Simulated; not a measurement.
## C₃H₆N₂O: molecular dynamics (part 1 of 4)

- system: C₃H₆N₂O
- method: RKS PBE-D4/STO-3G

It belongs to a series of runs on one base structure; here: dynamics from the start.

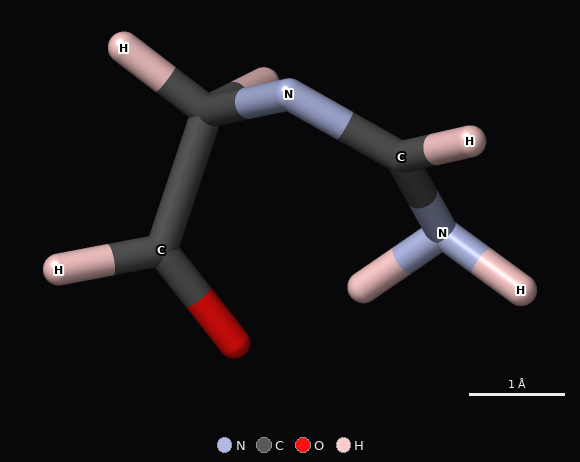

**Figure 1.** The structure as given in the input (stick view, seen at a tilt).

Input file:
```yaml
crystal:
  periodic: [false, false, false]
  atoms:
    - { symbol: "N", position_ang: [-0.27994, -1.293484, 0.950742] }
    - { symbol: C, position_ang: [0.959253, -0.60907, 0.958872] }
    - { symbol: "N", position_ang: [1.435121, 0.264234, 0.046192] }
    - { symbol: C, position_ang: [0.423843, 0.427481, -1.127021] }
    - { symbol: C, position_ang: [-0.874794, 1.132429, -0.670219] }
    - { symbol: O, position_ang: [-1.766555, 0.577537, 0.069856] }
    - { symbol: H, position_ang: [-0.5087, -1.705468, 1.894784] }
    - { symbol: H, position_ang: [-1.087046, -0.654215, 0.547185] }
    - { symbol: H, position_ang: [1.664126, -0.8799, 1.775827] }
    - { symbol: H, position_ang: [0.922589, 1.041046, -1.90668] }
    - { symbol: H, position_ang: [0.17179, -0.57518, -1.549679] }
    - { symbol: H, position_ang: [-0.982688, 2.21949, -0.95606] }
basis:
  gaussian: { orbitals: STO-3G }
hamiltonian:
  xc: pbe
  dispersion: d4
md:
  timestep: 1.0
  n_steps: 242
  ensemble: nvt_nose_hoover
  temperature: 300.0
  initial_velocities: maxwell_boltzmann
  seed: 817078
scf:
  lower_state_search: "off"
```

Hardware: 1 thread of Intel Xeon @ 2.50GHz (Skylake/Cascade Lake), 16 GiB of memory available, shared host.

Run as:
```bash
dft run input.yaml --threads 1 --pin off --max-ram 2048MiB --backend cpu --events-out ev --progress --plain --runs-dir out
```

Output:
```
Engine: dft, x86_64-unknown-linux-gnu
Functional definition: PBE
  parameter kappa = 0.804
  parameter beta = 0.06672455060314922
  exchange = pbe_x(kappa = kappa, mu = beta*pi^2/3)
  correlation = pbe_c(beta = beta)
these checks for a lower state are left out or cut short: stability, starts, cluster_reference, orbital_swaps, neighbouring_geometries, increment
562 factors; integrals over basis functions are off by at most 9.0e-6 eV
mean field evaluation 1: about -8115.8583 eV, gradient 3.1e1 eV
mean field evaluation 2: about -8066.6875 eV, gradient 1.2e2 eV
mean field evaluation 4: about -8118.3460 eV, gradient 1.1e1 eV
mean field evaluation 8: about -8118.7399 eV, gradient 2.0e-1 eV
mean field evaluation 16: about -8118.5648 eV, gradient 3.7e-5 eV
mean field -8118.56478988 eV, -298.3517530673 hartree, gradient 9.5e-6 eV, S^2 0.000000; 0 other end points of the search recorded, 0 dependent functions left out
the calculation of the forces begins
reference -8118.56481301 eV, -298.3517539171 hartree; 23, 23 occupied and 13, 13 virtual orbitals, 562 factors
md step     0: t =     0.00 fs  T =   300.0 K  F+E_penalty+E_count = -8118.81182480 eV  E_kin = 0.387780 eV  conserved = -8118.42404480 eV  (16 SCF iters)
these checks for a lower state are left out or cut short: stability, starts, cluster_reference, orbital_swaps, neighbouring_geometries, increment
562 factors; integrals over basis functions are off by at most 9.2e-6 eV
mean field -8118.52982106 eV, -298.3504679867 hartree, gradient 4.8e-6 eV, S^2 0.000000; 0 other end points of the search recorded, 0 dependent functions left out
the calculation of the forces begins
reference -8118.52984426 eV, -298.3504688394 hartree; 23, 23 occupied and 13, 13 virtual orbitals, 562 factors
md step     1: t =     1.00 fs  T =   274.3 K  F+E_penalty+E_count = -8118.77642908 eV  E_kin = 0.354518 eV  conserved = -8118.42191229 eV  (23 SCF iters, 3 dispersion substeps)
[... from here on the SCF iterations and repeated set-up lines of each step are left out, up to the last step ...]
md step     2: t =     2.00 fs  T =   217.5 K  F+E_penalty+E_count = -8118.69975549 eV  E_kin = 0.281107 eV  conserved = -8118.41865605 eV  (23 SCF iters, 3 dispersion substeps)
md step     3: t =     3.00 fs  T =   164.8 K  F+E_penalty+E_count = -8118.63047947 eV  E_kin = 0.212993 eV  conserved = -8118.41751214 eV  (22 SCF iters, 3 dispersion substeps)
md step     4: t =     4.00 fs  T =   130.5 K  F+E_penalty+E_count = -8118.58714199 eV  E_kin = 0.168672 eV  conserved = -8118.41852703 eV  (23 SCF iters, 3 dispersion substeps)
md step     5: t =     5.00 fs  T =   106.0 K  F+E_penalty+E_count = -8118.55619644 eV  E_kin = 0.137022 eV  conserved = -8118.41927287 eV  (23 SCF iters, 3 dispersion substeps)
md step     6: t =     6.00 fs  T =    85.7 K  F+E_penalty+E_count = -8118.52843386 eV  E_kin = 0.110770 eV  conserved = -8118.41781278 eV  (23 SCF iters, 3 dispersion substeps)
md step     7: t =     7.00 fs  T =    84.7 K  F+E_penalty+E_count = -8118.52553726 eV  E_kin = 0.109526 eV  conserved = -8118.41622029 eV  (23 SCF iters, 3 dispersion substeps)
md step     8: t =     8.00 fs  T =   117.0 K  F+E_penalty+E_count = -8118.56890249 eV  E_kin = 0.151259 eV  conserved = -8118.41794311 eV  (23 SCF iters, 3 dispersion substeps)
md step     9: t =     9.00 fs  T =   164.0 K  F+E_penalty+E_count = -8118.63284762 eV  E_kin = 0.212048 eV  conserved = -8118.42124687 eV  (23 SCF iters, 3 dispersion substeps)
md step    10: t =    10.00 fs  T =   191.4 K  F+E_penalty+E_count = -8118.66877384 eV  E_kin = 0.247354 eV  conserved = -8118.42207550 eV  (23 SCF iters, 3 dispersion substeps)
md step    11: t =    11.00 fs  T =   188.3 K  F+E_penalty+E_count = -8118.66276619 eV  E_kin = 0.243394 eV  conserved = -8118.42026782 eV  (23 SCF iters, 3 dispersion substeps)
md step    12: t =    12.00 fs  T =   172.1 K  F+E_penalty+E_count = -8118.63995616 eV  E_kin = 0.222407 eV  conserved = -8118.41869098 eV  (23 SCF iters, 3 dispersion substeps)
md step    13: t =    13.00 fs  T =   159.4 K  F+E_penalty+E_count = -8118.62360256 eV  E_kin = 0.205995 eV  conserved = -8118.41899416 eV  (23 SCF iters, 3 dispersion substeps)
md step    14: t =    14.00 fs  T =   148.6 K  F+E_penalty+E_count = -8118.61039996 eV  E_kin = 0.192141 eV  conserved = -8118.41989127 eV  (23 SCF iters, 3 dispersion substeps)
md step    15: t =    15.00 fs  T =   132.6 K  F+E_penalty+E_count = -8118.58881464 eV  E_kin = 0.171428 eV  conserved = -8118.41926281 eV  (22 SCF iters, 3 dispersion substeps)
md step    16: t =    16.00 fs  T =   118.9 K  F+E_penalty+E_count = -8118.56907737 eV  E_kin = 0.153643 eV  conserved = -8118.41754622 eV  (23 SCF iters, 3 dispersion substeps)
md step    17: t =    17.00 fs  T =   124.6 K  F+E_penalty+E_count = -8118.57607565 eV  E_kin = 0.161093 eV  conserved = -8118.41734228 eV  (23 SCF iters, 3 dispersion substeps)
md step    18: t =    18.00 fs  T =   151.6 K  F+E_penalty+E_count = -8118.61245959 eV  E_kin = 0.195940 eV  conserved = -8118.41918244 eV  (23 SCF iters, 3 dispersion substeps)
md step    19: t =    19.00 fs  T =   180.6 K  F+E_penalty+E_count = -8118.65108924 eV  E_kin = 0.233380 eV  conserved = -8118.42075795 eV  (23 SCF iters, 3 dispersion substeps)
md step    20: t =    20.00 fs  T =   194.2 K  F+E_penalty+E_count = -8118.66806204 eV  E_kin = 0.250998 eV  conserved = -8118.42056827 eV  (23 SCF iters, 3 dispersion substeps)
md step    21: t =    21.00 fs  T =   192.6 K  F+E_penalty+E_count = -8118.66474689 eV  E_kin = 0.248922 eV  conserved = -8118.41981699 eV  (23 SCF iters, 3 dispersion substeps)
md step    22: t =    22.00 fs  T =   182.6 K  F+E_penalty+E_count = -8118.65148700 eV  E_kin = 0.235994 eV  conserved = -8118.41997774 eV  (22 SCF iters, 3 dispersion substeps)
md step    23: t =    23.00 fs  T =   163.5 K  F+E_penalty+E_count = -8118.62678330 eV  E_kin = 0.211333 eV  conserved = -8118.42040801 eV  (22 SCF iters, 3 dispersion substeps)
md step    24: t =    24.00 fs  T =   132.8 K  F+E_penalty+E_count = -8118.58587704 eV  E_kin = 0.171595 eV  conserved = -8118.41966187 eV  (23 SCF iters, 3 dispersion substeps)
md step    25: t =    25.00 fs  T =    99.0 K  F+E_penalty+E_count = -8118.54046470 eV  E_kin = 0.127993 eV  conserved = -8118.41820017 eV  (23 SCF iters, 3 dispersion substeps)
md step    26: t =    26.00 fs  T =    78.2 K  F+E_penalty+E_count = -8118.51251776 eV  E_kin = 0.101029 eV  conserved = -8118.41749830 eV  (23 SCF iters, 3 dispersion substeps)
md step    27: t =    27.00 fs  T =    79.3 K  F+E_penalty+E_count = -8118.51380440 eV  E_kin = 0.102453 eV  conserved = -8118.41762711 eV  (23 SCF iters, 3 dispersion substeps)
md step    28: t =    28.00 fs  T =   100.8 K  F+E_penalty+E_count = -8118.54220236 eV  E_kin = 0.130306 eV  conserved = -8118.41849547 eV  (23 SCF iters, 3 dispersion substeps)
md step    29: t =    29.00 fs  T =   132.6 K  F+E_penalty+E_count = -8118.58399315 eV  E_kin = 0.171405 eV  conserved = -8118.41962639 eV  (23 SCF iters, 3 dispersion substeps)
md step    30: t =    30.00 fs  T =   162.2 K  F+E_penalty+E_count = -8118.62214908 eV  E_kin = 0.209675 eV  conserved = -8118.42008968 eV  (23 SCF iters, 3 dispersion substeps)
md step    31: t =    31.00 fs  T =   183.0 K  F+E_penalty+E_count = -8118.64850297 eV  E_kin = 0.236560 eV  conserved = -8118.42025637 eV  (23 SCF iters, 3 dispersion substeps)
md step    32: t =    32.00 fs  T =   191.6 K  F+E_penalty+E_count = -8118.65927303 eV  E_kin = 0.247693 eV  conserved = -8118.42067128 eV  (23 SCF iters, 3 dispersion substeps)
md step    33: t =    33.00 fs  T =   184.5 K  F+E_penalty+E_count = -8118.64897105 eV  E_kin = 0.238432 eV  conserved = -8118.42043137 eV  (23 SCF iters, 3 dispersion substeps)
md step    34: t =    34.00 fs  T =   164.6 K  F+E_penalty+E_count = -8118.62164068 eV  E_kin = 0.212807 eV  conserved = -8118.41948838 eV  (23 SCF iters, 3 dispersion substeps)
md step    35: t =    35.00 fs  T =   141.4 K  F+E_penalty+E_count = -8118.59054562 eV  E_kin = 0.182762 eV  conserved = -8118.41912596 eV  (23 SCF iters, 3 dispersion substeps)
md step    36: t =    36.00 fs  T =   120.9 K  F+E_penalty+E_count = -8118.56287375 eV  E_kin = 0.156273 eV  conserved = -8118.41855291 eV  (23 SCF iters, 3 dispersion substeps)
md step    37: t =    37.00 fs  T =   110.7 K  F+E_penalty+E_count = -8118.54815300 eV  E_kin = 0.143037 eV  conserved = -8118.41762537 eV  (23 SCF iters, 3 dispersion substeps)
md step    38: t =    38.00 fs  T =   118.5 K  F+E_penalty+E_count = -8118.55826643 eV  E_kin = 0.153171 eV  conserved = -8118.41817605 eV  (23 SCF iters, 3 dispersion substeps)
md step    39: t =    39.00 fs  T =   138.8 K  F+E_penalty+E_count = -8118.58509869 eV  E_kin = 0.179452 eV  conserved = -8118.41939074 eV  (23 SCF iters, 3 dispersion substeps)
md step    40: t =    40.00 fs  T =   159.0 K  F+E_penalty+E_count = -8118.61068296 eV  E_kin = 0.205526 eV  conserved = -8118.41969201 eV  (23 SCF iters, 3 dispersion substeps)
md step    41: t =    41.00 fs  T =   173.4 K  F+E_penalty+E_count = -8118.62854587 eV  E_kin = 0.224178 eV  conserved = -8118.41980815 eV  (23 SCF iters, 3 dispersion substeps)
md step    42: t =    42.00 fs  T =   180.1 K  F+E_penalty+E_count = -8118.63648062 eV  E_kin = 0.232793 eV  conserved = -8118.42011177 eV  (23 SCF iters, 3 dispersion substeps)
md step    43: t =    43.00 fs  T =   176.6 K  F+E_penalty+E_count = -8118.63095225 eV  E_kin = 0.228323 eV  conserved = -8118.42006781 eV  (23 SCF iters, 3 dispersion substeps)
md step    44: t =    44.00 fs  T =   162.1 K  F+E_penalty+E_count = -8118.61136144 eV  E_kin = 0.209501 eV  conserved = -8118.42028164 eV  (23 SCF iters, 3 dispersion substeps)
md step    45: t =    45.00 fs  T =   134.1 K  F+E_penalty+E_count = -8118.57410891 eV  E_kin = 0.173374 eV  conserved = -8118.42003572 eV  (23 SCF iters, 3 dispersion substeps)
md step    46: t =    46.00 fs  T =    97.2 K  F+E_penalty+E_count = -8118.52376563 eV  E_kin = 0.125652 eV  conserved = -8118.41812014 eV  (23 SCF iters, 3 dispersion substeps)
md step    47: t =    47.00 fs  T =    71.4 K  F+E_penalty+E_count = -8118.48808518 eV  E_kin = 0.092270 eV  conserved = -8118.41635096 eV  (23 SCF iters, 3 dispersion substeps)
md step    48: t =    48.00 fs  T =    74.9 K  F+E_penalty+E_count = -8118.49265682 eV  E_kin = 0.096785 eV  conserved = -8118.41688253 eV  (24 SCF iters, 3 dispersion substeps)
md step    49: t =    49.00 fs  T =   103.3 K  F+E_penalty+E_count = -8118.53057206 eV  E_kin = 0.133572 eV  conserved = -8118.41860879 eV  (23 SCF iters, 3 dispersion substeps)
md step    50: t =    50.00 fs  T =   139.3 K  F+E_penalty+E_count = -8118.57682918 eV  E_kin = 0.180000 eV  conserved = -8118.41927331 eV  (23 SCF iters, 3 dispersion substeps)
md step    51: t =    51.00 fs  T =   174.3 K  F+E_penalty+E_count = -8118.62059900 eV  E_kin = 0.225335 eV  conserved = -8118.41881295 eV  (23 SCF iters, 3 dispersion substeps)
md step    52: t =    52.00 fs  T =   211.0 K  F+E_penalty+E_count = -8118.66697981 eV  E_kin = 0.272769 eV  conserved = -8118.41913874 eV  (23 SCF iters, 3 dispersion substeps)
md step    53: t =    53.00 fs  T =   243.8 K  F+E_penalty+E_count = -8118.70974649 eV  E_kin = 0.315177 eV  conserved = -8118.42114619 eV  (23 SCF iters, 3 dispersion substeps)
md step    54: t =    54.00 fs  T =   251.8 K  F+E_penalty+E_count = -8118.71959156 eV  E_kin = 0.325535 eV  conserved = -8118.42244571 eV  (23 SCF iters, 3 dispersion substeps)
md step    55: t =    55.00 fs  T =   222.5 K  F+E_penalty+E_count = -8118.67808997 eV  E_kin = 0.287541 eV  conserved = -8118.42068577 eV  (23 SCF iters, 3 dispersion substeps)
md step    56: t =    56.00 fs  T =   174.2 K  F+E_penalty+E_count = -8118.61100925 eV  E_kin = 0.225166 eV  conserved = -8118.41745645 eV  (23 SCF iters, 3 dispersion substeps)
md step    57: t =    57.00 fs  T =   140.7 K  F+E_penalty+E_count = -8118.56549051 eV  E_kin = 0.181866 eV  conserved = -8118.41642851 eV  (23 SCF iters, 3 dispersion substeps)
md step    58: t =    58.00 fs  T =   132.9 K  F+E_penalty+E_count = -8118.55654753 eV  E_kin = 0.171849 eV  conserved = -8118.41855632 eV  (23 SCF iters, 3 dispersion substeps)
md step    59: t =    59.00 fs  T =   130.7 K  F+E_penalty+E_count = -8118.55421806 eV  E_kin = 0.168917 eV  conserved = -8118.42019524 eV  (23 SCF iters, 3 dispersion substeps)
md step    60: t =    60.00 fs  T =   119.5 K  F+E_penalty+E_count = -8118.53659517 eV  E_kin = 0.154450 eV  conserved = -8118.41804041 eV  (23 SCF iters, 3 dispersion substeps)
md step    61: t =    61.00 fs  T =   121.0 K  F+E_penalty+E_count = -8118.53487006 eV  E_kin = 0.156391 eV  conserved = -8118.41535637 eV  (23 SCF iters, 3 dispersion substeps)
md step    62: t =    62.00 fs  T =   158.8 K  F+E_penalty+E_count = -8118.58504749 eV  E_kin = 0.205298 eV  conserved = -8118.41779132 eV  (23 SCF iters, 3 dispersion substeps)
md step    63: t =    63.00 fs  T =   208.1 K  F+E_penalty+E_count = -8118.65190060 eV  E_kin = 0.269040 eV  conserved = -8118.42245249 eV  (23 SCF iters, 3 dispersion substeps)
md step    64: t =    64.00 fs  T =   221.7 K  F+E_penalty+E_count = -8118.66802888 eV  E_kin = 0.286521 eV  conserved = -8118.42293125 eV  (23 SCF iters, 3 dispersion substeps)
md step    65: t =    65.00 fs  T =   191.7 K  F+E_penalty+E_count = -8118.62403089 eV  E_kin = 0.247766 eV  conserved = -8118.41946470 eV  (23 SCF iters, 3 dispersion substeps)
md step    66: t =    66.00 fs  T =   153.2 K  F+E_penalty+E_count = -8118.56983437 eV  E_kin = 0.198022 eV  conserved = -8118.41651010 eV  (23 SCF iters, 3 dispersion substeps)
md step    67: t =    67.00 fs  T =   138.2 K  F+E_penalty+E_count = -8118.54967778 eV  E_kin = 0.178677 eV  conserved = -8118.41698096 eV  (23 SCF iters, 3 dispersion substeps)
md step    68: t =    68.00 fs  T =   143.0 K  F+E_penalty+E_count = -8118.55727766 eV  E_kin = 0.184887 eV  conserved = -8118.41962595 eV  (23 SCF iters, 3 dispersion substeps)
md step    69: t =    69.00 fs  T =   141.5 K  F+E_penalty+E_count = -8118.55470943 eV  E_kin = 0.182894 eV  conserved = -8118.42033867 eV  (23 SCF iters, 3 dispersion substeps)
md step    70: t =    70.00 fs  T =   128.2 K  F+E_penalty+E_count = -8118.53329006 eV  E_kin = 0.165763 eV  conserved = -8118.41728836 eV  (23 SCF iters, 3 dispersion substeps)
md step    71: t =    71.00 fs  T =   134.1 K  F+E_penalty+E_count = -8118.53736036 eV  E_kin = 0.173389 eV  conserved = -8118.41495391 eV  (23 SCF iters, 3 dispersion substeps)
md step    72: t =    72.00 fs  T =   180.5 K  F+E_penalty+E_count = -8118.59878811 eV  E_kin = 0.233315 eV  conserved = -8118.41793778 eV  (23 SCF iters, 3 dispersion substeps)
md step    73: t =    73.00 fs  T =   236.8 K  F+E_penalty+E_count = -8118.67406682 eV  E_kin = 0.306036 eV  conserved = -8118.42247868 eV  (23 SCF iters, 3 dispersion substeps)
md step    74: t =    74.00 fs  T =   255.4 K  F+E_penalty+E_count = -8118.69617440 eV  E_kin = 0.330168 eV  conserved = -8118.42280040 eV  (23 SCF iters, 3 dispersion substeps)
md step    75: t =    75.00 fs  T =   229.8 K  F+E_penalty+E_count = -8118.65738135 eV  E_kin = 0.297005 eV  conserved = -8118.41948676 eV  (23 SCF iters, 3 dispersion substeps)
md step    76: t =    76.00 fs  T =   192.6 K  F+E_penalty+E_count = -8118.60470178 eV  E_kin = 0.248993 eV  conserved = -8118.41684167 eV  (23 SCF iters, 3 dispersion substeps)
md step    77: t =    77.00 fs  T =   172.3 K  F+E_penalty+E_count = -8118.57720287 eV  E_kin = 0.222763 eV  conserved = -8118.41733063 eV  (23 SCF iters, 3 dispersion substeps)
md step    78: t =    78.00 fs  T =   165.6 K  F+E_penalty+E_count = -8118.56875788 eV  E_kin = 0.214065 eV  conserved = -8118.41922176 eV  (23 SCF iters, 3 dispersion substeps)
md step    79: t =    79.00 fs  T =   153.9 K  F+E_penalty+E_count = -8118.55234933 eV  E_kin = 0.198911 eV  conserved = -8118.41952876 eV  (23 SCF iters, 3 dispersion substeps)
md step    80: t =    80.00 fs  T =   134.0 K  F+E_penalty+E_count = -8118.52356334 eV  E_kin = 0.173146 eV  conserved = -8118.41792544 eV  (23 SCF iters, 3 dispersion substeps)
md step    81: t =    81.00 fs  T =   124.0 K  F+E_penalty+E_count = -8118.50746586 eV  E_kin = 0.160289 eV  conserved = -8118.41596661 eV  (23 SCF iters, 3 dispersion substeps)
```

Cost: the PBE-D4/STO-3G dynamics run behind this (12 atoms in its input) took 9.5 min (wall time) on one thread of Intel Xeon Platinum 8259CL (Skylake/Cascade Lake). The machine was shared, so the time is rough. The program was a development build.
